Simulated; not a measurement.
# blue phosphorene on TaC(111): work function and capacitance, part 2 of 5

How does blue phosphorene on TaC(111) act as a gate dielectric or work-function layer?

Plane-wave DFT, PBE-D3(BJ), built-in PAW (the session's first sound run).

So far, work function, upper face (eV): step 2 (the bare metal) 4.68.

## (3) Film on the metal, relaxed, 9 atoms, units 1

System of this step: 1 unit of blue phosphorene on TaC(111). The cell holds 9 atoms: 4 Ta, 3 C and 2 P. Cell: a = 3.280 Å, b = 3.280 Å, c = 29.826 Å, α = 90.0°, β = 90.0°, γ = 120.0°. Regions: metal, 7 atoms (4 Ta and 3 C); film, 2 atoms (2 P). Vacuum lies along c.

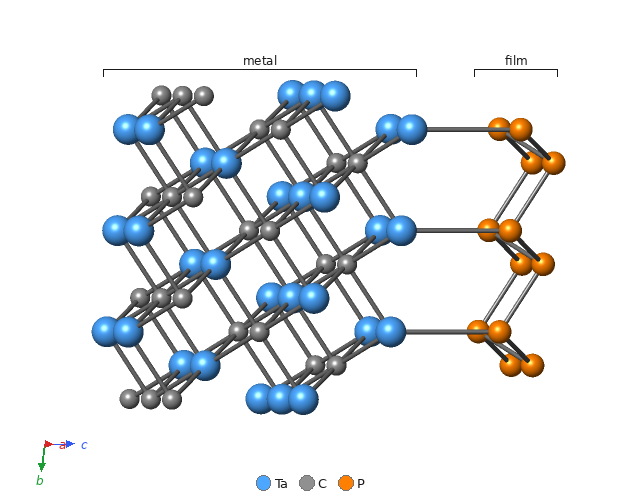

The cell of this step (tantalum blue, carbon grey, phosphorus orange). 2×3×1 cells are drawn. Some periodic images of atoms are drawn too.

The structure is relaxed first, because levels and dipoles at a surface follow the positions of the outer atoms.

File input.yaml:

```yaml
crystal:
  lattice:
    - [3.28, 0.0, 0.0]
    - [-1.64, 2.8405633244, 0.0]
    - [0.0, 0.0, 29.8260426893]
  atoms:
    - { symbol: Ta, position: [0.66666667, 0.33333333, 0.301749719] }
    - { symbol: C, position: [0.0, 0.0, 0.3435814093] }
    - { symbol: Ta, position: [0.33333333, 0.66666667, 0.3854130996] }
    - { symbol: C, position: [0.66666667, 0.33333333, 0.42724479] }
    - { symbol: Ta, position: [0.0, 0.0, 0.4690764803] }
    - { symbol: C, position: [0.33333333, 0.66666667, 0.5109081706] }
    - { symbol: Ta, position: [0.66666667, 0.33333333, 0.552739861] }
    - { symbol: P, position: [0.66666667, 0.33333333, 0.6566758753] }
    - { symbol: P, position: [0.33333333, 0.66666667, 0.698250281] }
kpoints:
  mp_grid: { grid: [12, 12, 1] }
hamiltonian:
  xc: pbe
  dispersion: d3bj
scf:
  occupations: { method: fermi_dirac, width: 0.1 }
  convergence: { dr2_threshold: 1.0e-09 }
efield:
  axis: 3
  dipole_correction: true
  ramp_position: 0.97
  ramp_width: 0.06
relax:
  f_tol: 0.01
  max_steps: 90
  constraints: [{ sites: [0, 1, 2] }]
output:
  write_potential: true
  write_density: true
  volumetric_format: npy
```

The run is started by

```console
$ dft run input.yaml --threads 4 --pin off --max-ram 6144MiB --backend cpu --events-out ev --progress --plain --runs-dir out
```

Numbers of over 12 decimals in the logs are rounded to 6 here.

Output:

```text
[...]
Crystal: 9 atoms, lattice volume = 277.891 Å³
Basis set: ecut = 420 eV, 5523 PW (Γ), exchange–correlation on 48×48×400 points (8 copies of the dense FFT grid, shifted against one another)
Bands: 46, of which v1, the nominal top of the filled ones, is band 37 counted from 1 (36 counted from 0)
Symmetry: 6 space group operations
[...]
k-points: 19 of 144 (time reversal used)
[...]
SCF iter   1: F=—  HF=-41997.858873 eV  |F-HF|=—  |Δ(HF+E_count)|=         —  Δρ=4.85e-3  dr2=8.86e-1  ethr=1.77e-3  p=0.029 e·Å  D=1.92e-2 V/Å  ΔV_dip=-0.57 eV  dr2_dipole=4.61e-3  V_vac-E_F(+/−)=4.75/5.32 eV  ⟨swp⟩=8.5  Hψ=4603  notcnv=0
[...]
SCF iter  13: F=-41997.801886 eV  HF=-41997.801886 eV  |F-HF|=3.95e-9  |Δ(HF+E_count)|=   7.70e-9  Δρ=5.26e-7  dr2=7.74e-10  ethr=1.35e-12  p=0.022 e·Å  D=1.46e-2 V/Å  ΔV_dip=-0.44 eV  dr2_dipole=2.70e-12  V_vac-E_F(+/−)=4.30/4.74 eV  ⟨swp⟩=8.4  Hψ=6518  notcnv=0
SCF 1 converged in 13 iterations: F = -41997.801886 eV  dr2 = 7.74e-10
[...]
relax step   1: F+E_penalty+E_count = -41997.80188594 eV  Δ(F+E_penalty+E_count) = +0.000e0 eV  max|allowed force component| = 1.182e0 eV/Å  Δτ_max = 0.0000 Å  (13 SCF iters, accepted)
[...]
SCF iter  12: F=-41998.301926 eV  HF=-41998.301926 eV  |F-HF|=4.80e-10  |Δ(HF+E_count)|=  9.24e-10  Δρ=2.37e-7  dr2=7.52e-10  ethr=1.35e-12  p=0.018 e·Å  D=1.20e-2 V/Å  ΔV_dip=-0.36 eV  dr2_dipole=3.22e-11  V_vac-E_F(+/−)=4.37/4.73 eV  ⟨swp⟩=9.2  Hψ=5409  notcnv=0
SCF 2 converged in 12 iterations: F = -41998.301926 eV  dr2 = 7.52e-10
relax step   2: F+E_penalty+E_count = -41998.30192550 eV  Δ(F+E_penalty+E_count) = -5.000e-1 eV  max|allowed force component| = 9.903e-1 eV/Å  Δτ_max = 0.1948 Å  (12 SCF iters, accepted)
[...]
SCF iter  11: F=-41998.569661 eV  HF=-41998.569661 eV  |F-HF|=2.91e-11  |Δ(HF+E_count)|=   7.71e-9  Δρ=3.67e-7  dr2=7.21e-10  ethr=1.35e-12  p=0.006 e·Å  D=4.19e-3 V/Å  ΔV_dip=-0.12 eV  dr2_dipole=1.32e-10  V_vac-E_F(+/−)=4.60/4.73 eV  ⟨swp⟩=7.5  Hψ=6220  notcnv=0
SCF 3 converged in 11 iterations: F = -41998.569661 eV  dr2 = 7.21e-10
[...]
relax step   3: F+E_penalty+E_count = -41998.56966072 eV  Δ(F+E_penalty+E_count) = -2.677e-1 eV  max|allowed force component| = 5.915e-1 eV/Å  Δτ_max = 0.1949 Å  (11 SCF iters, accepted)
[...]
relax step   4: F+E_penalty+E_count = -41998.68719667 eV  Δ(F+E_penalty+E_count) = -1.175e-1 eV  max|allowed force component| = 2.614e-1 eV/Å  Δτ_max = 0.1977 Å  (11 SCF iters, accepted)
[...]
relax step   5: F+E_penalty+E_count = -41998.71219168 eV  Δ(F+E_penalty+E_count) = -2.500e-2 eV  max|allowed force component| = 1.317e-1 eV/Å  Δτ_max = 0.1173 Å  (11 SCF iters, accepted)
SCF iter   1: F=—  HF=-41998.713359 eV  |F-HF|=—  |Δ(HF+E_count)|=         —  Δρ=3.50e-4  dr2=1.36e-3  ethr=3.71e-6  p=0.002 e·Å  D=1.33e-3 V/Å  ΔV_dip=-0.04 eV  dr2_dipole=4.43e-4  V_vac-E_F(+/−)=4.70/4.74 eV  ⟨swp⟩=2.0  Hψ=1559  notcnv=0
[...]
SCF iter   8: F=-41998.712918 eV  HF=-41998.712918 eV  |F-HF|=6.77e-10  |Δ(HF+E_count)|=   7.89e-9  Δρ=2.87e-7  dr2=5.23e-10  ethr=1.35e-12  p=0.003 e·Å  D=1.73e-3 V/Å  ΔV_dip=-0.05 eV  dr2_dipole=5.03e-11  V_vac-E_F(+/−)=4.69/4.74 eV  ⟨swp⟩=9.7  Hψ=5918  notcnv=0
SCF 6 converged in 8 iterations: F = -41998.712918 eV  dr2 = 5.23e-10
relax step   6: F+E_penalty+E_count = -41998.71291754 eV  Δ(F+E_penalty+E_count) = -7.259e-4 eV  max|allowed force component| = 9.903e-3 eV/Å  Δτ_max = 0.0067 Å  (8 SCF iters, accepted)
NSCF: frozen V_eff on 19 k-points
[...]
SCF converged after 8 iterations
Free energy (F): -41998.712918 eV
[...]
Internal energy: -41998.620842 eV  (E = F + TS)
E sigma→0 (E₀):  -41998.666880 eV
Entropy (-TS):   -0.092075 eV (-10.231 meV/atom)
Fermi energy:    4.482363 eV
Dipole field:    D = 0.001719 V/Å  (p = 0.002641 e·Å, saw-weighted, corrected)
Work function:   Φ+ = 4.6911 eV   Φ− = 4.7424 eV
[...]
--- Forces (eV/Å), atoms counted from 1 ---
  atom   1  Ta     0.00000000    -0.00000000     1.76341150
  atom   2  C     -0.00000000     0.00000000    -1.13978717
  atom   3  Ta    -0.00000000     0.00000000    -0.62245163
  atom   4  C     -0.00000000    -0.00000000    -0.00087900
  atom   5  Ta     0.00000000    -0.00000000    -0.00970862
  atom   6  C      0.00000000    -0.00000000     0.00990273
  atom   7  Ta     0.00000000     0.00000000     0.00681866
  atom   8  P      0.00000000     0.00000000    -0.00600280
  atom   9  P      0.00000000    -0.00000000    -0.00130052
  max |Σ_I F_I| component: 3.15e-6 eV/Å
--- Band table (eV; the first three rows and the last of 19) ---
  k-point 0: bands = [... 33 lower, 3.5045, 3.5045, 3.6845, 4.1283, 4.6509, 4.6509, 5.5285, 5.5285, ... 5 higher]
  k-point 1: bands = [... 33 lower, 3.2958, 3.6289, 3.7213, 4.2610, 4.5142, 4.7081, 5.0386, 5.6564, ... 5 higher]
  k-point 2: bands = [... 33 lower, 2.6770, 3.5455, 3.9609, 4.2427, 4.3410, 4.9812, 5.0326, 5.7647, ... 5 higher]
  k-point 18: bands = [... 33 lower, 2.9818, 3.7815, 4.0897, 4.2061, 5.0000, 5.2972, 5.7924, 6.2266, ... 5 higher]
--- Relaxed structure (6 steps of the walk, 6 accepted, 0 SCFs on fresh bases) ---
  F+E_penalty+E_count = -41998.71291754 eV   max|allowed force component| = 9.903e-3 eV/Å
  atoms:
    - { symbol: Ta, position: [0.666667, 0.333333, 0.301749719] }
    - { symbol: C, position: [-3.540834784316654e-17, 1.233581142493413e-17, 0.3435814093] }
    - { symbol: Ta, position: [0.333333, 0.666667, 0.3854130996] }
    - { symbol: C, position: [0.666667, 0.333333, 0.428041] }
    - { symbol: Ta, position: [-3.31002119069574e-17, 1.2335811424933831e-17, 0.471056] }
    - { symbol: C, position: [0.333333, 0.666667, 0.513386] }
    - { symbol: Ta, position: [0.666667, 0.333333, 0.550805] }
    - { symbol: P, position: [0.666667, 0.333333, 0.634185] }
    - { symbol: P, position: [0.333333, 0.666667, 0.675792] }
```

Run time: 78 s. Hardware: 4 threads of Arm Neoverse N1, shared host; peak memory 0.68 GiB.

Step by step:

| step | energy less that of the first step (eV) | largest force component (eV/Å) |
| --- | --- | --- |
| 1 | 0.0000 | 1.1821 |
| 2 | -0.5000 | 0.9903 |
| 3 | -0.7678 | 0.5915 |
| 4 | -0.8853 | 0.2614 |
| 5 | -0.9103 | 0.1317 |
| 6 | -0.9110 | 0.0099 |

Forces are held to the 6 operations that the run works with; a distortion that breaks them can't arise in this run.

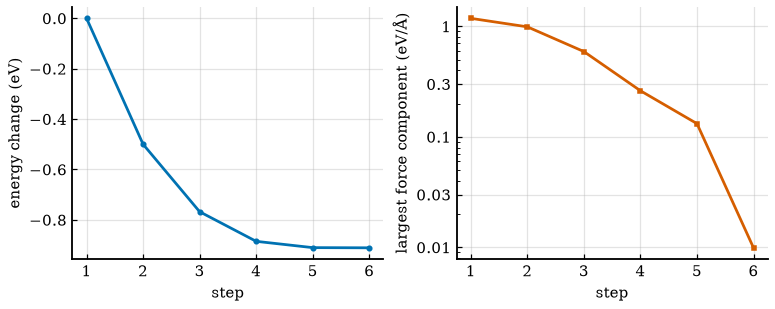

Energy and largest force along the relaxation.

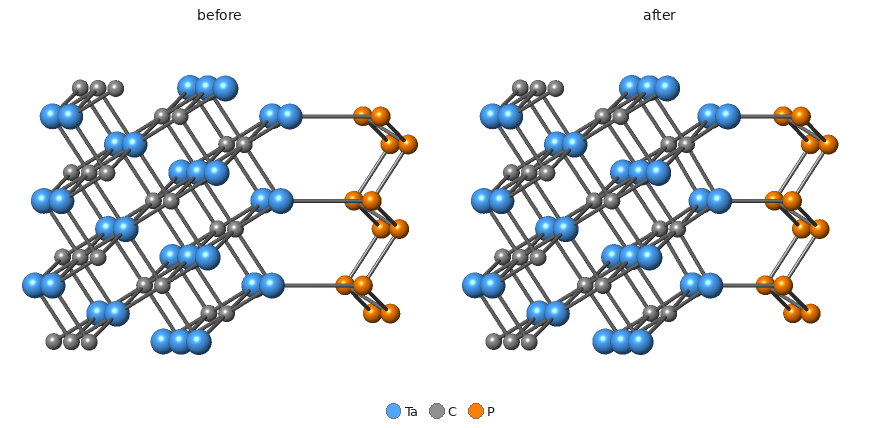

The structure before and after the relaxation, drawn at the same scale.

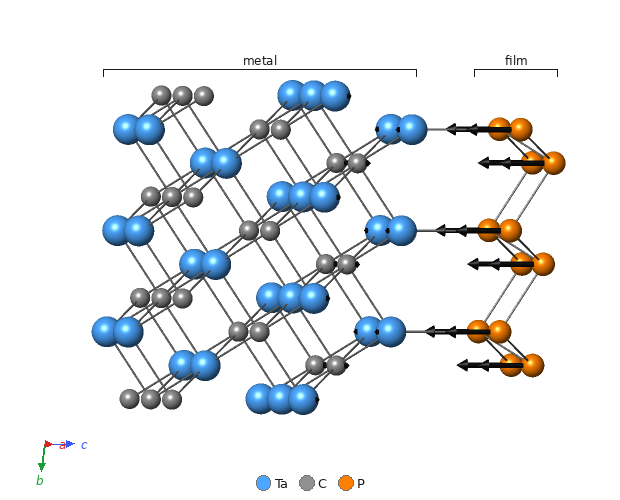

Displacements in the relaxation, exaggerated; the longest in the cell stands for 0.67 Å. 2×3×1 cells are drawn. Some periodic images of atoms are drawn too.

The atoms that moved most (Å):

| atom | dx | dy | dz | length |
| --- | --- | --- | --- | --- |
| P8 | 0.000 | 0.000 | -0.671 | 0.671 |
| P9 | 0.000 | 0.000 | -0.670 | 0.670 |
| C6 | 0.000 | 0.000 | 0.074 | 0.074 |
| Ta5 | 0.000 | 0.000 | 0.059 | 0.059 |
| Ta7 | 0.000 | 0.000 | -0.058 | 0.058 |
| C4 | 0.000 | 0.000 | 0.024 | 0.024 |

Numbers from this step:

| Quantity | Value |
| --- | --- |
| energy at zero smearing | -41998.6669 eV |
| work function, upper face | 4.691 eV |
| work function, lower face | 4.742 eV |
| dipole along the normal | 0.002641 e·Å |
| step between the vacuum levels | -0.05128 eV |

Running mean over 2.495 and then 4.44 Å of the planar mean; the ramp of the sawtooth is left out. The electron's electrostatic potential energy less the Fermi level by z:

| z (Å) | electron's electrostatic potential energy less the Fermi level (eV) |
| --- | --- |
| 4 | 4.71 |
| 5 | 4.45 |
| 6 | 3.00 |
| 7 | 0.133 |
| 8 | -3.40 |
| 9 | -6.94 |
| 10 | -9.81 |
| 11 | -11.1 |
| 12 | -11.4 |
| 13 | -11.5 |
| 14 | -11.6 |
| 15 | -11.0 |
| 16 | -9.82 |
| 17 | -8.86 |
| 18 | -8.31 |
| 19 | -6.98 |
| 20 | -5.00 |
| 21 | -2.61 |
| 22 | 0.605 |
| 23 | 3.28 |
| 24 | 4.51 |
| 25 | 4.68 |
| 26 | 4.69 |

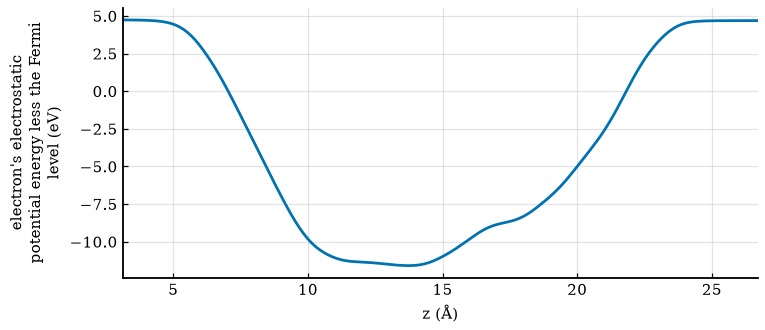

Electron's electrostatic potential energy less the Fermi level against z.

The relaxation took 6 steps and lowered the energy by 0.91 eV; the largest force on the free atoms ends at 0.0099 eV/Å.

The work function is now 4.69 eV, +0.01 eV from the bare metal.

## (4) Single point, 9 atoms, units 1, field 0.1 V/Å

A sawtooth potential applies the field, turning back in the middle of the vacuum. With the dipole correction the typed value is the field outside the slab. The induced dipole is small, so the SCF threshold is tight.

File input.yaml:

```yaml
crystal:
  lattice:
    - [3.28, 0.0, 0.0]
    - [-1.64, 2.8405633244, 0.0]
    - [0.0, 0.0, 29.8260426893]
  atoms:
    - { symbol: Ta, position: [0.6666666667, 0.3333333333, 0.301749719] }
    - { symbol: C, position: [0.0, 0.0, 0.3435814093] }
    - { symbol: Ta, position: [0.3333333333, 0.6666666667, 0.3854130996] }
    - { symbol: C, position: [0.6666666667, 0.3333333333, 0.4280412766] }
    - { symbol: Ta, position: [0.0, 0.0, 0.4710564566] }
    - { symbol: C, position: [0.3333333333, 0.6666666667, 0.5133862884] }
    - { symbol: Ta, position: [0.6666666667, 0.3333333333, 0.5508053304] }
    - { symbol: P, position: [0.6666666667, 0.3333333333, 0.6341848567] }
    - { symbol: P, position: [0.3333333333, 0.6666666667, 0.6757916118] }
kpoints:
  mp_grid: { grid: [12, 12, 1] }
hamiltonian:
  xc: pbe
  dispersion: d3bj
scf:
  occupations: { method: fermi_dirac, width: 0.1 }
  convergence: { dr2_threshold: 1.0e-10 }
efield:
  axis: 3
  dipole_correction: true
  ramp_position: 0.97
  ramp_width: 0.06
  amplitude: 0.1
output:
  write_potential: true
  write_density: true
  volumetric_format: npy
```

Output:

```text
[...]
Crystal: 9 atoms, lattice volume = 277.891 Å³
Basis set: ecut = 420 eV, 5523 PW (Γ)
Bands: 46, of which v1, the nominal top of the filled ones, is band 37 counted from 1 (36 counted from 0)
Symmetry: 6 space group operations
[...]
k-points: 19 of 144 (time reversal used)
[...]
SCF iter   1: F=—  HF=-42006.121650 eV  |F-HF|=—  |Δ(HF+E_count)|=         —  Δρ=7.75e-2  dr2=5.69e1  ethr=3.10e-3  p=0.072 e·Å  D=4.70e-2 V/Å  ΔV_dip=-1.40 eV  dr2_dipole=1.12e0  V_vac-E_F(+/−)=7.20/5.86 eV  ⟨swp⟩=9.5  Hψ=4789  notcnv=0
[...]
SCF iter  17: F=-41998.716845 eV  HF=-41998.716845 eV  |F-HF|=6.55e-11  |Δ(HF+E_count)|=  1.46e-11  Δρ=2.10e-8  dr2=3.13e-12  ethr=1.00e-12  p=0.076 e·Å  D=4.97e-2 V/Å  ΔV_dip=-1.48 eV  dr2_dipole=1.45e-13  V_vac-E_F(+/−)=5.40/4.14 eV  ⟨swp⟩=3.0  Hψ=1523  notcnv=0
SCF 1 converged in 17 iterations: F = -41998.716845 eV  dr2 = 3.13e-12
[...]
SCF converged after 17 iterations
Free energy (F): -41998.716845 eV
[...]
Internal energy: -41998.624880 eV  (E = F + TS)
E sigma→0 (E₀):  -41998.670863 eV
Entropy (-TS):   -0.091966 eV (-10.218 meV/atom)
Fermi energy:    4.437370 eV
Dipole field:    D = 0.049681 V/Å  (p = 0.076296 e·Å, saw-weighted, corrected)
Work function:   not extracted (applied field tilts the vacuum); planar V_es + V_field profile in the machine report
[...]
--- Band table (eV; the first three rows and the last of 19) ---
  k-point 0: bands = [... 33 lower, 3.4612, 3.4612, 3.6295, 4.0762, 4.6077, 4.6077, 5.4852, 5.4852, ... 5 higher]
  k-point 1: bands = [... 33 lower, 3.2520, 3.5754, 3.6780, 4.2107, 4.4706, 4.6649, 4.9938, 5.6133, ... 5 higher]
  k-point 2: bands = [... 33 lower, 2.6334, 3.4943, 3.9186, 4.1996, 4.2970, 4.9380, 4.9805, 5.7294, ... 5 higher]
  k-point 18: bands = [... 33 lower, 2.9440, 3.7365, 4.0521, 4.1608, 4.9640, 5.2543, 5.7483, 6.1825, ... 5 higher]
```

Run time: 24 s. Hardware: 4 threads; peak memory 0.7 GiB; 92 s of CPU time.

In the SCF lines HF is the Harris–Foulkes energy and dr2 the Hartree energy of the density residual, in eV; the loop may stop once dr2 is under the threshold and the program's other checks hold. Hψ counts applications of the Hamiltonian.

Numbers from this step:

```yaml
energy_at_zero_smearing: -41998.6709 eV
dipole_along_the_normal: 0.07630 e·Å
```

The dipole is 0.0763 e·Å.

## (5) Single point, 9 atoms, units 1, field -0.1 V/Å

input.yaml: that of step 4 with these lines changed.

```diff
@@ -28,3 +28,3 @@
   ramp_width: 0.06
-  amplitude: 0.1
+  amplitude: -0.1
 output:
```

Output:

```text
[...]
Crystal: 9 atoms, lattice volume = 277.891 Å³
Basis set: ecut = 420 eV, 5523 PW (Γ)
Bands: 46, of which v1, the nominal top of the filled ones, is band 37 counted from 1 (36 counted from 0)
Symmetry: 6 space group operations
[...]
k-points: 19 of 144 (time reversal used)
[...]
SCF iter   1: F=—  HF=-42006.153131 eV  |F-HF|=—  |Δ(HF+E_count)|=         —  Δρ=7.76e-2  dr2=5.76e1  ethr=3.10e-3  p=-0.072 e·Å  D=-4.70e-2 V/Å  ΔV_dip=1.40 eV  dr2_dipole=1.20e0  V_vac-E_F(+/−)=5.81/7.09 eV  ⟨swp⟩=9.5  Hψ=4774  notcnv=0
[...]
SCF iter  15: F=-41998.716313 eV  HF=-41998.716313 eV  |F-HF|=7.28e-11  |Δ(HF+E_count)|=  3.93e-10  Δρ=1.09e-7  dr2=8.93e-11  ethr=1.00e-12  p=-0.071 e·Å  D=-4.62e-2 V/Å  ΔV_dip=1.38 eV  dr2_dipole=2.17e-11  V_vac-E_F(+/−)=3.99/5.29 eV  ⟨swp⟩=9.8  Hψ=3375  notcnv=0
SCF 1 converged in 15 iterations: F = -41998.716313 eV  dr2 = 8.93e-11
[...]
SCF converged after 15 iterations
Free energy (F): -41998.716313 eV
[...]
Internal energy: -41998.624092 eV  (E = F + TS)
E sigma→0 (E₀):  -41998.670202 eV
Entropy (-TS):   -0.092221 eV (-10.247 meV/atom)
Fermi energy:    4.526364 eV
Dipole field:    D = -0.046184 V/Å  (p = -0.070926 e·Å, saw-weighted, corrected)
Work function:   not extracted (applied field tilts the vacuum); planar V_es + V_field profile in the machine report
[...]
--- Band table (eV; the first three rows and the last of 19) ---
  k-point 0: bands = [... 33 lower, 3.5469, 3.5469, 3.7380, 4.1797, 4.6931, 4.6931, 5.5707, 5.5707, ... 5 higher]
  k-point 1: bands = [... 33 lower, 3.3385, 3.6812, 3.7636, 4.3104, 4.5568, 4.7503, 5.0825, 5.6984, ... 5 higher]
  k-point 2: bands = [... 33 lower, 2.7195, 3.5955, 4.0023, 4.2848, 4.3839, 5.0234, 5.0836, 5.7991, ... 5 higher]
  k-point 18: bands = [... 33 lower, 3.0187, 3.8255, 4.1264, 4.2505, 5.0350, 5.3390, 5.8355, 6.2696, ... 5 higher]
```

Elapsed: 22 s, on 4 threads; peak memory 0.71 GiB; 85 s of CPU time.

Numbers from this step:

- energy at zero smearing: -41998.6702 eV
- dipole along the normal: -0.07093 e·Å

The dipole is -0.0709 e·Å.

(Part 2 of 5 ends here.)

[Logs are printed without paths, hosts, clocks, repeated set-up lines and the standing remarks that a program may print on its own settings, such as how far it seeks lower states.]

[Hosts, paths, dates, database ids (printed as entryN), source tags and the programs' standing remarks are cut or masked in the printed files.]

[Maps of the electrostatic potential energy from the program leave out the sawtooth potential of an applied field or a dipole correction, so their vacuum need not be flat; planar profiles and work functions include it.]
